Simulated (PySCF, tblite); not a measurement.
**C₂H₈Cl₂GeSi: geometry, infrared bands and NMR shifts**

What infrared bands and NMR shifts should C₂H₈Cl₂GeSi (`ClC[SiH2][CH2][GeH2][Cl]`) show?

Programs: tblite 0.8.0 and PySCF 2.14.0, with density-fitted response routines of our own. Each step states its level of theory. These are calculated values for one molecule in the gas phase, unless marked as measured. Atoms are numbered from 0 throughout.

## (1) Starting geometry

14 atoms, charge 0, multiplicity 1; geometry from: force field or distance geometry start.

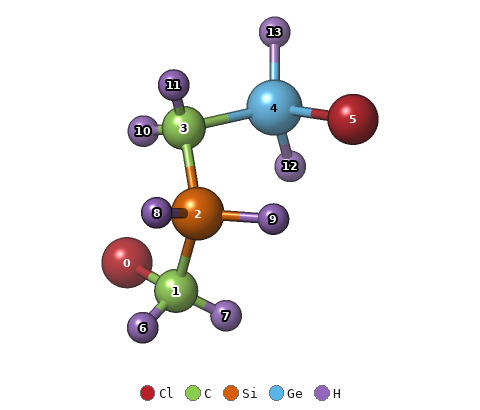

As it starts; chlorine red, carbon green, silicon orange, germanium blue, hydrogen purple, atoms numbered.

## (2) Relaxing the molecule with GFN2-xTB

Job settings and geometry (Å):

```
{"job": {"kind": "relax", "xc": "GFN2-xTB", "basis": "xTB"}, "charge": 0, "multiplicity": 1}
Cl    -1.612900    -2.117200     0.191200
C     -1.944100    -0.424100     0.671400
Si    -0.836700     0.733100    -0.272300
C      0.577600    -0.151700    -1.102600
Ge     2.016700    -0.162300     0.231800
Cl     2.188100     1.907200     0.885200
H     -2.996100    -0.193700     0.412300
H     -1.734200    -0.338000     1.765600
H     -1.561300     1.504800    -1.288400
H     -0.261600     1.667700     0.715900
H      0.342700    -1.206700    -1.339300
H      0.939600     0.422100    -1.974100
H      1.543800    -0.951600     1.464400
H      3.337800    -0.690000    -0.383300
```

Started as:

```
$ OMP_NUM_THREADS=1 python probes_run.py task.json out
```

The driver reads the jobs from task.json and runs them one after another.

What it wrote:

```text
step      E/eV     max force
  0    -574.99026    1.497
  1    -575.08394    0.844
  2    -575.15369    0.712
  3    -575.21166    0.791
  4    -575.25988    0.514
  5    -575.28439    0.469
  6    -575.30913    0.570
  7    -575.33434    0.702
  8    -575.35762    0.491
  9    -575.37044    0.250
 10    -575.37710    0.204
 11    -575.38242    0.249
 12    -575.38970    0.307
 13    -575.39867    0.278
 14    -575.40652    0.239
 15    -575.41163    0.215
 16    -575.41637    0.294
 17    -575.42223    0.267
 18    -575.42826    0.291
 19    -575.43341    0.231
 20    -575.43715    0.138
 21    -575.43980    0.155
 22    -575.44243    0.198
 23    -575.44582    0.227
 24    -575.44922    0.154
 25    -575.45165    0.126
 26    -575.45307    0.096
 27    -575.45409    0.091
 28    -575.45514    0.102
 29    -575.45609    0.101
 30    -575.45669    0.057
 31    -575.45706    0.061
 32    -575.45746    0.062
 33    -575.45809    0.117
 34    -575.45902    0.146
 35    -575.46006    0.117
 36    -575.46092    0.062
 37    -575.46163    0.069
 38    -575.46251    0.107
 39    -575.46384    0.158
 40    -575.46565    0.158
 41    -575.46764    0.097
 42    -575.46956    0.103
 43    -575.47139    0.106
 44    -575.47309    0.130
 45    -575.47496    0.124
 46    -575.47731    0.153
 47    -575.47982    0.196
 48    -575.48211    0.166
 49    -575.48397    0.117
 50    -575.48532    0.123
 51    -575.48713    0.138
 52    -575.48994    0.166
 53    -575.49319    0.141
 54    -575.49684    0.124
 55    -575.49982    0.120
 56    -575.50189    0.129
 57    -575.50350    0.156
 58    -575.50492    0.087
 59    -575.50614    0.123
 60    -575.50731    0.066
 61    -575.50812    0.066
 62    -575.50877    0.064
 63    -575.50952    0.065
 64    -575.51032    0.058
 65    -575.51098    0.067
 66    -575.51155    0.065
 67    -575.51224    0.066
 68    -575.51311    0.062
 69    -575.51387    0.058
 70    -575.51426    0.039
 71    -575.51442    0.040
 72    -575.51458    0.041
 73    -575.51486    0.039
 74    -575.51527    0.057
 75    -575.51574    0.064
 76    -575.51611    0.048
 77    -575.51638    0.042
 78    -575.51667    0.040
 79    -575.51705    0.039
 80    -575.51745    0.041
 81    -575.51773    0.035
 82    -575.51790    0.027
 83    -575.51805    0.026
 84    -575.51829    0.038
 85    -575.51868    0.056
 86    -575.51924    0.070
 87    -575.51988    0.063
 88    -575.52041    0.046
 89    -575.52074    0.050
 90    -575.52099    0.052
 91    -575.52131    0.049
 92    -575.52183    0.084
 93    -575.52273    0.116
 94    -575.52401    0.119
 95    -575.52529    0.080
 96    -575.52619    0.055
 97    -575.52678    0.058
 98    -575.52726    0.104
 99    -575.52795    0.092
100    -575.52889    0.073
101    -575.53015    0.065
102    -575.53059    0.067
103    -575.53132    0.064
104    -575.53201    0.067
105    -575.53268    0.069
106    -575.53324    0.080
107    -575.53368    0.067
108    -575.53385    0.050
109    -575.53409    0.032
110    -575.53419    0.029
111    -575.53439    0.025
112    -575.53463    0.033
113    -575.53509    0.050
114    -575.53550    0.049
115    -575.53575    0.034
116    -575.53586    0.023
117    -575.53595    0.026
118    -575.53606    0.026
119    -575.53626    0.037
120    -575.53650    0.045
121    -575.53675    0.050
122    -575.53699    0.043
123    -575.53724    0.038
124    -575.53746    0.033
125    -575.53767    0.044
126    -575.53779    0.029
127    -575.53785    0.020
128    -575.53789    0.020
129    -575.53796    0.028
130    -575.53806    0.033
131    -575.53820    0.031
132    -575.53833    0.025
133    -575.53842    0.017
134    -575.53847    0.017
135    -575.53850    0.012
136    -575.53852    0.013
137    -575.53855    0.013
138    -575.53857    0.013
139    -575.53860    0.015
140    -575.53863    0.011
141    -575.53865    0.009
```

Relaxation path: (not every step is listed)

```csv
step,energy from step 0 (eV),largest force (eV/Å)
0,0.0000,1.4975
1,-0.0937,0.8436
2,-0.1634,0.7125
3,-0.2214,0.7914
4,-0.2696,0.5143
5,-0.2941,0.4691
6,-0.3189,0.5698
7,-0.3441,0.7023
8,-0.3674,0.4906
20,-0.4469,0.1384
32,-0.4672,0.0621
44,-0.4828,0.1300
56,-0.5116,0.1292
68,-0.5228,0.0615
80,-0.5272,0.0412
92,-0.5316,0.0840
104,-0.5417,0.0674
116,-0.5456,0.0230
128,-0.5476,0.0196
136,-0.5483,0.0128
137,-0.5483,0.0125
138,-0.5483,0.0134
139,-0.5483,0.0146
140,-0.5484,0.0112
141,-0.5484,0.0088
```

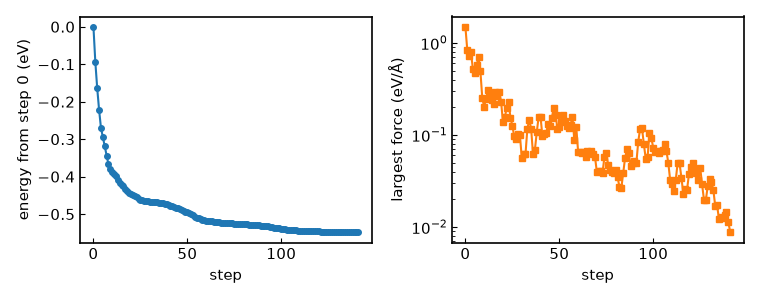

Energy and largest force along the relaxation.

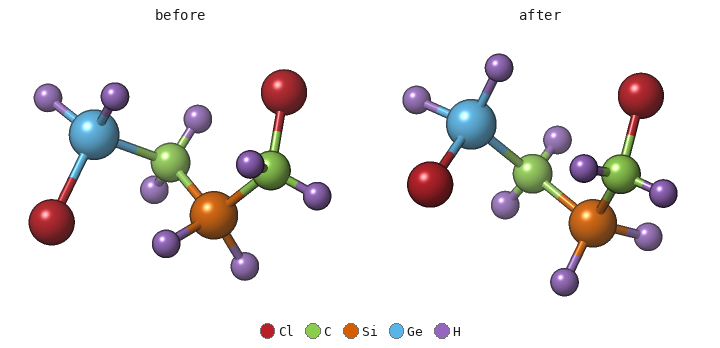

The geometry before (left) and after (right).

Distances of close pairs at the start and the end, largest changes first:

```csv
bond,before (Å),after (Å),change (Å)
Ge4–Cl5,2.177,2.108,-0.069
C1–Si2,1.859,1.912,+0.053
Si2–C3,1.863,1.900,+0.036
Ge4–H12,1.538,1.507,-0.031
Ge4–H13,1.550,1.520,-0.030
C1–H7,1.117,1.088,-0.029
C1–H6,1.108,1.086,-0.021
C3–Ge4,1.963,1.982,+0.019
```

The end geometry stands in the next job.

## (3) Harmonic vibrations with GFN2-xTB

Job settings and geometry (Å):

```
{"job": {"kind": "ir", "xc": "GFN2-xTB", "basis": "xTB"}, "charge": 0, "multiplicity": 1}
Cl    -1.481801    -1.957485     0.492916
C     -1.654200    -0.226932     0.887152
Si    -1.043385     0.806856    -0.600389
C      0.634413     0.108253    -1.153664
Ge     1.869661    -0.419219     0.303565
Cl     2.015402     1.151146     1.701987
H     -2.702089    -0.061141     1.121264
H     -1.063390    -0.053438     1.784262
H     -2.014095     0.671998    -1.691153
H     -0.933957     2.196916    -0.147866
H      0.478996    -0.769327    -1.778891
H      1.143093     0.848656    -1.771113
H      1.478445    -1.657311     1.068193
H      3.272229    -0.639445    -0.238429
```

What it wrote:

```text
mode    cm-1     km/mol
  1      14.7      0.65
  2      62.5      4.35
  3      73.3      1.23
  4      96.0      0.18
  5     138.8      0.95
  6     163.6      2.73
  7     243.5      2.83
  8     367.8     37.19
  9     425.6     42.77
 10     446.8     14.43
 11     520.9     20.23
 12     563.1      8.73
 13     596.7     20.63
 14     622.2     59.50
 15     657.1     26.48
 16     695.9    358.75
 17     709.9     94.10
 18     730.3    263.17
 19     755.5     85.96
 20     763.9    160.89
 21     794.5    245.78
 22     838.3    123.59
 23     998.1      7.02
 24    1089.9      4.43
 25    1104.1     79.01
 26    1187.7      0.57
 27    1421.8      2.00
 28    1426.5     16.02
 29    1845.1    324.52
 30    1945.8    394.04
 31    2243.2    429.03
 32    2247.1    176.84
 33    2968.9     28.86
 34    2985.6      8.93
 35    2987.2     14.07
 36    3008.7      7.71
```

Which atoms move in the most intense modes:

```csv
cm⁻¹,km/mol,atoms
696,358.8,"H12 29 %, H13 17 %, C3 15 %"
730,263.2,"C3 18 %, H8 15 %, C1 14 %, H6 12 %"
764,160.9,"H9 41 %, H8 37 %"
794,245.8,"Si2 29 %, C3 22 %, C1 13 %"
1845,324.5,H13 91 %
1946,394.0,H12 90 %
2243,429.0,"H8 60 %, H9 35 %"
2247,176.8,"H9 62 %, H8 36 %"
```

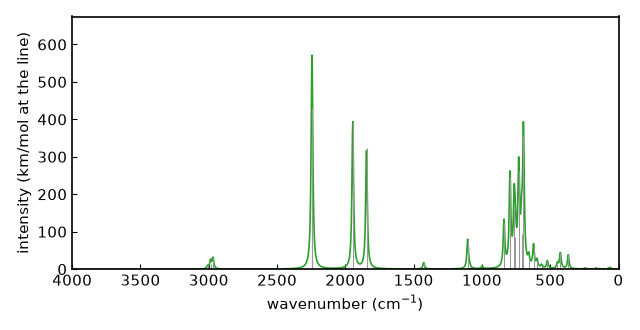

The infrared spectrum from these modes, unscaled. Lines are broadened to a width of 14 cm⁻¹ (Lorentzian).

## (4) Shielding tensors: PBE0/pcSseg-1

Same as in step 3 but for these lines:

```diff
@@ -1,2 +1,2 @@
-{"job": {"kind": "ir", "xc": "GFN2-xTB", "basis": "xTB"}, "charge": 0, "multiplicity": 1}
+{"job": {"kind": "nmr", "xc": "PBE0", "basis": "pcSseg-1"}, "charge": 0, "multiplicity": 1}
 Cl    -1.481801    -1.957485     0.492916
```

Level: GIAO PBE0/pcSseg-1 NMR shielding, non-relativistic, gas phase.

What it wrote:

```text
coarse grid: 56600 points
cycle   1  E = -3366.8228140235  dE = -3.476e-01  |g| = 9.417e-01  |ddm| = 3.448e+00
cycle   2  E = -3366.7881863156  dE =  3.463e-02  |g| = 1.005e+00  |ddm| = 1.154e+00
cycle   3  E = -3366.9039614075  dE = -1.158e-01  |g| = 8.871e-02  |ddm| = 7.087e-01
cycle   4  E = -3366.9052624350  dE = -1.301e-03  |g| = 2.949e-02  |ddm| = 1.032e-01
cycle   5  E = -3366.9054852837  dE = -2.228e-04  |g| = 6.084e-03  |ddm| = 3.268e-02
cycle   6  E = -3366.9054937393  dE = -8.456e-06  |g| = 1.810e-03  |ddm| = 7.135e-03
final grid: 113848 points
cycle   7  E = -3366.9054876245  dE =  4.017e-07  |g| = 2.254e-03  |ddm| = 4.489e-03
cycle   8  E = -3366.9054865936  dE =  1.031e-06  |g| = 3.060e-03  |ddm| = 5.178e-03
cycle   9  E = -3366.9054889072  dE = -2.314e-06  |g| = 1.916e-04  |ddm| = 2.879e-03
cycle  10  E = -3366.9054889166  dE = -9.383e-09  |g| = 3.010e-05  |ddm| = 2.221e-04
cycle  11  E = -3366.9054889167  dE = -1.510e-10  |g| = 3.308e-06  |ddm| = 2.240e-05
converged SCF energy = -3366.9054889167

GIAO shielding tensors (ppm)
atom      isotropic    diamagn.    paramagn.     s11        s22        s33       span
  0 Cl     927.118    1147.818    -220.700    826.168    880.435   1074.753    248.585
  1 C      155.984     253.475     -97.491    133.206    143.756    190.990     57.784
  2 Si     390.651     879.034    -488.383    350.345    398.608    423.001     72.655
  3 C      188.407     255.623     -67.215    177.892    184.510    202.820     24.928
  4 Ge    1354.217    2754.655   -1400.438   1210.422   1346.313   1505.917    295.494
  5 Cl    1034.151    1149.005    -114.854    994.983   1017.335   1090.135     95.152
  6 H       28.557      29.135      -0.578     22.241     27.079     36.350     14.109
  7 H       28.412      31.160      -2.748     24.762     26.257     34.217      9.455
  8 H       27.291      28.446      -1.156     23.129     24.988     33.754     10.625
  9 H       27.169      28.778      -1.609     23.494     25.290     32.723      9.230
 10 H       31.162      30.797       0.364     26.146     27.869     39.470     13.324
 11 H       31.094      29.983       1.111     25.425     28.465     39.394     13.968
 12 H       25.969      28.372      -2.403     19.104     22.457     36.346     17.243
 13 H       26.244      27.323      -1.079     18.803     21.325     38.606     19.803
```

It took 28 s on 1 thread of Arm Neoverse V2, shared host; peak memory 0.99 GiB.

Shifts follow as δ = σ(reference) − σ, with reference shieldings (ppm) from runs at the same level and on the same kind of geometry: ¹H TMS 31.72, ¹³C TMS 186.9, ²⁹Si TMS 349.2, ⁷³Ge GeMe4 1331, ³⁵Cl HCl 950. The references are single molecules in the gas phase. Atoms listed in one row are averaged.

```csv
atoms,environment,σ (ppm),δ (ppm)
C1,sp3 CH2 bonded to Cl and Si,156.0,30.9
C3,sp3 CH2 bonded to Ge and Si,188.4,-1.5
"H12, H13","hydrogen on a germanium bonded to C, Cl",26.11,5.61
"H8, H9",hydrogen on a silicon bonded to 2 C,27.23,4.49
"H6, H7",hydrogen on an sp3 CH2 bonded to Cl and Si,28.48,3.23
"H10, H11",hydrogen on an sp3 CH2 bonded to Ge and Si,31.13,0.59
Cl0,chlorine bonded to C,927,23
Cl5,chlorine bonded to Ge,1034,-84
Si2,"silicon bonded to 2 C, 2 H",390.7,-41.5
Ge4,"germanium bonded to C, Cl, 2 H",1354,-23
```

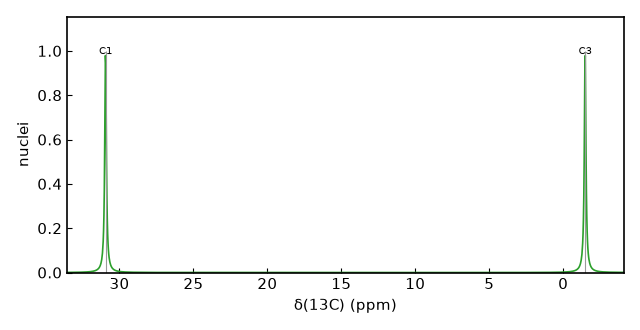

¹³C lines at the computed shifts, without couplings. Lines are broadened to a width of 0.13 ppm (Lorentzian).

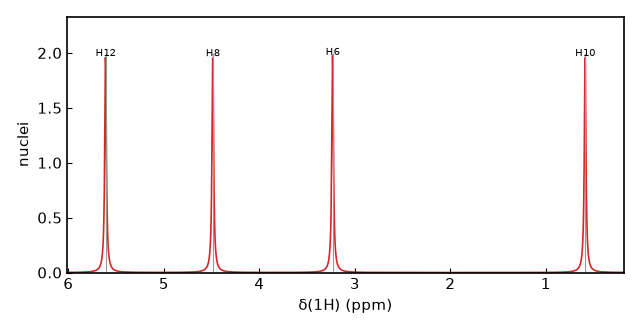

¹H lines at the computed shifts, without couplings. Lines are broadened to a width of 0.02 ppm (Lorentzian).

The run also stored atomic charges by several schemes (e):

```csv
atoms,Mulliken,IAO,Hirshfeld,ESP fit
Cl0,-0.17,-0.11,-0.05,-0.12
C1,-0.52,-0.53,-0.13,-0.48
Si2,0.71,0.77,0.33,0.51
C3,-0.80,-0.79,-0.24,-0.47
Ge4,0.44,0.69,0.35,0.38
Cl5,-0.34,-0.33,-0.16,-0.23
```

Hirshfeld charges:

Cl0 -0.05; C1 -0.13; Si2 0.33; C3 -0.24; Ge4 0.35; Cl5 -0.16; H6 0.05; H7 0.04; H8 -0.08; H9 -0.08; H10 0.04; H11 0.04; H12 -0.07; H13 -0.07

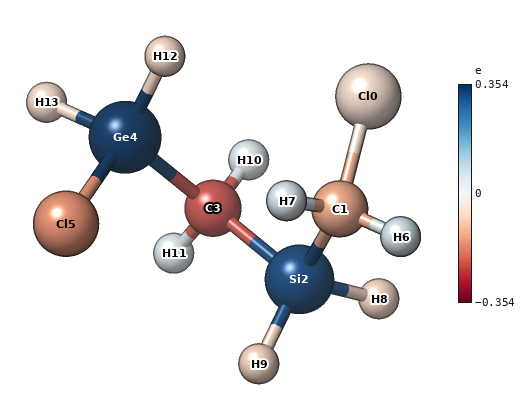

Hirshfeld charges, as colours on the atoms.

Mayer bond orders: Cl0–C1 0.95, C1–Si2 0.85, Si2–C3 0.89, C3–Ge4 0.96, Ge4–Cl5 0.94.

## (5) Outcome

```
                                                              quantity                       value
                             strongest single infrared mode (GFN2-xTB)       2243 cm⁻¹, 429 km/mol
                                          zero-point energy (GFN2-xTB)               54.0 kcal/mol
                                ¹³C shifts against TMS (PBE0/pcSseg-1)              30.9, -1.5 ppm
¹H shifts against TMS (PBE0/pcSseg-1, means over atoms taken as alike)  5.61, 4.49, 3.23, 0.59 ppm
                               ³⁵Cl shifts against HCl (PBE0/pcSseg-1)                 23, -84 ppm
                               ²⁹Si shifts against TMS (PBE0/pcSseg-1)                   -41.5 ppm
                             ⁷³Ge shifts against GeMe4 (PBE0/pcSseg-1)                     -23 ppm
```

**Reading.** Relaxing lowered the energy by 0.548 eV in 141 steps; the close pair that moved most is Ge4–Cl5, from 2.177 to 2.108 Å. No mode is imaginary among the 36: a minimum at this level. GFN2-xTB is a fitted tight-binding method: band positions and strengths are rough. Its intensities can rank the bands wrongly. At PBE0/pcSseg-1: The widest tensor belongs to Ge4: span 295 ppm, with a paramagnetic part of -1400 ppm. Spin-orbit coupling is left out, which matters for shieldings and couplings at and beside the heavy atoms.
